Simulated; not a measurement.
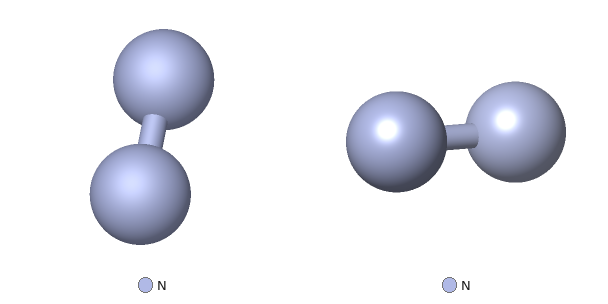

The picture comes from a calculation with the program.

The same structure drawn twice, from different directions.

Description:

Formula N2. This geometry has D∞h symmetry.

Time and hardware: the PBE0-D4/def2-TZVP relaxation behind this (2 atoms in its input) took 0.3 s (wall time) on 2 threads of Arm Neoverse V1. The host was shared, and the program was a development build.
